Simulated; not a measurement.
# A vibronic line shape, S = 33.1

A model of a colour centre with displaced harmonic modes; the modes are chosen for illustration and stand for no material. The left panel shows six vibrations and how strongly an electronic transition excites each, the right one the spectrum that follows at 400 K. The transition without any vibration lies at 6.746 eV (dashed).

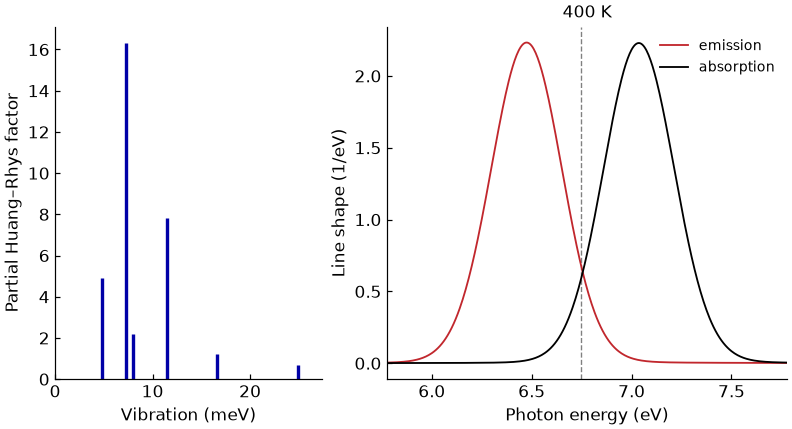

The Huang–Rhys factors add up to 33.10, the mean number of quanta that the transition leaves behind at low temperature. The mode at 7.3 meV carries the largest part of the relaxation energy, which is 0.29 eV in all. At absolute zero the zero-phonon line has a share exp(−33.10) = 4.2 × 10⁻¹⁵ of the line shape, before the factor of the photon energy that emission and absorption add, so the spectrum is all sideband. Emission peaks at 6.475 eV and absorption at 7.035 eV, on either side of the zero-phonon line.

Unless a measurement is named, the values are calculated.

Cost of the run (sum-sidebands (post-processing)): 0.38 s of wall time on 1 thread of Arm Neoverse N1, shared host.
